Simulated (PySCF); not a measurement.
C$_{5}$H$_{5}$O$_{2}$ (charge −1)

Input file:

```
{"job": {"kind": "uv", "xc": "B3LYP", "basis": "def2-SVPD", "nstates": 8, "ntriplets": 3}, "charge": -1, "multiplicity": 1}
O      0.847893     0.430378    -2.047797
C      1.414229    -0.208304    -1.150853
O      2.591205    -0.595253    -1.095604
C      0.576445    -0.624875     0.113582
C     -0.920688    -0.596634     0.241490
C     -1.099406     0.878066     0.053452
C     -0.101718     0.351476     1.035491
H      1.070254    -1.457656     0.623572
H     -1.629358    -1.353904     0.522418
H     -0.736943     1.317572    -0.865115
H     -2.006662     1.331739     0.452058
H     -0.004051     0.526711     2.091279
```

Launched as:

```sh
OMP_NUM_THREADS=1 python probes_run.py task.json out
```

Geometry: GFN2-xTB.

Theory: B3LYP/def2-SVPD, SCF density, gas phase in PySCF 2.14.0.

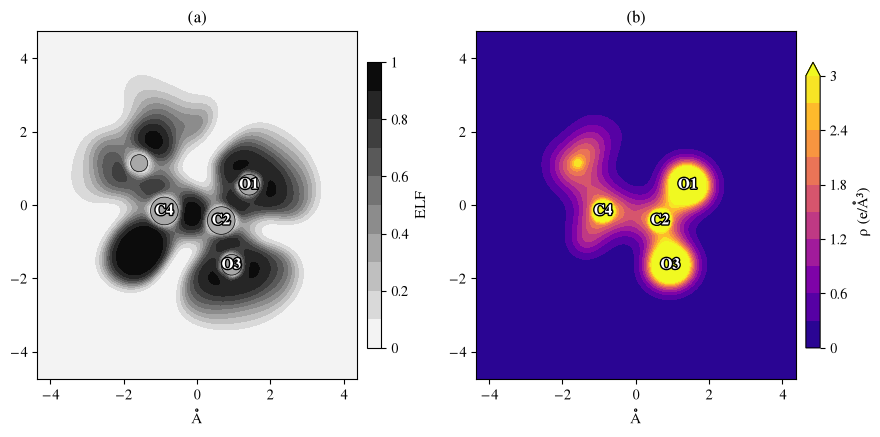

Figure 1. (a) electron localisation function; (b) total electron density on the plane of atoms O1, C2 and C4. Grey discs cover the atomic cores in the ELF map.

### What do the fields say about this system?

Atoms in the plane: O and C. C–O (1.24 Å): the density is about 3.1 e/Å³ at the midpoint; the ELF peaks at about 0.85 between the atoms (a polar covalent bond). C–C (1.57 Å): the density is about 1.6 e/Å³ at the midpoint; the ELF peaks at about 0.95 between the atoms (a covalent bond). The ELF also peaks beside O3 and O1, away from the bonds: lone-pair regions.

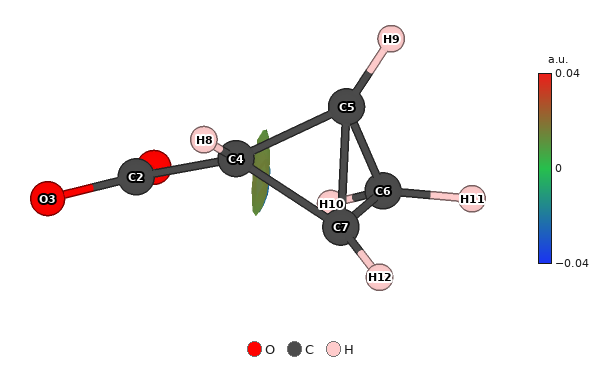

Figure 2. Non-covalent interaction (NCI) plot: the surface where the reduced density gradient is 0.4, for densities under 0.05 a.u., coloured by sign(λ₂)ρ; seen from one side.

### Which non-covalent interactions does the plot reveal?

H10···O1 (2.2 Å): an attractive contact (blue); near H10, O1 and C6: mostly steric crowding (olive to red).

The TDDFT B3LYP/def2-SVPD run behind this (12 atoms in its input) took 34 s of wall time on one thread of AMD EPYC 7R43, with a peak memory of 0.74 GiB. The host was shared, so the time is rough.
